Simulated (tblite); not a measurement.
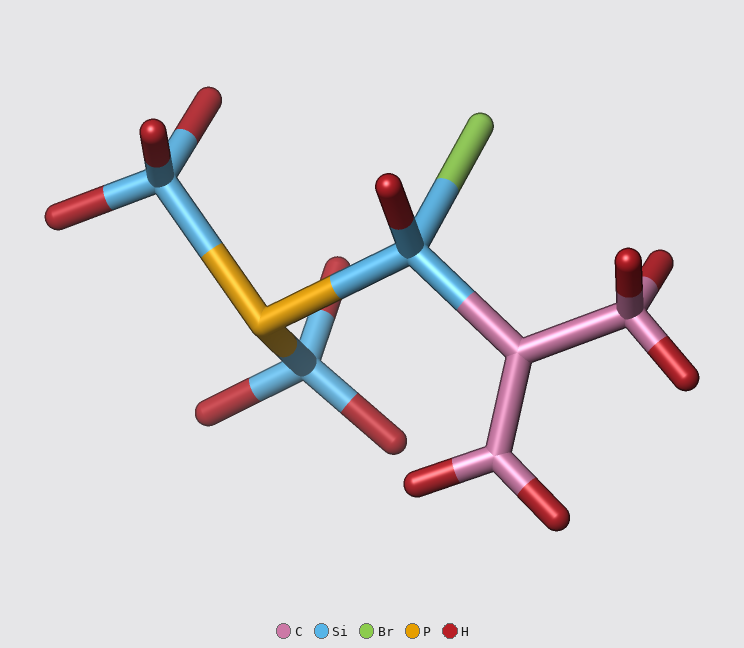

The computed structure is the end point of a GFN2-xTB optimisation. A GFN2-xTB frequency run at this geometry shows a minimum.

Draw it as a skeletal formula.

SMILES: C=C(C)[Si@@H](Br)P([SiH3])[SiH3]

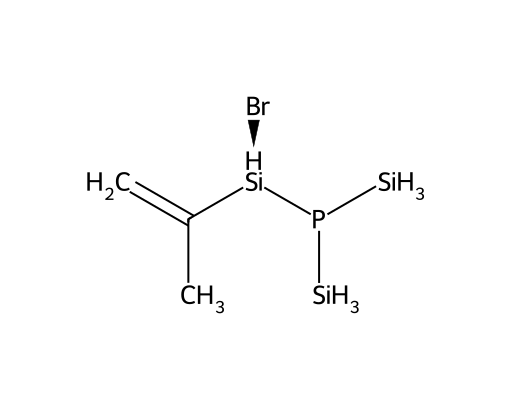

Run time: the GFN2-xTB harmonic vibrations run behind this (20 atoms in its input) took 2.8 s on one thread of Intel Xeon at 2.7 GHz, with a peak memory of 0.18 GiB. The host was shared with other jobs, which can slow a run.
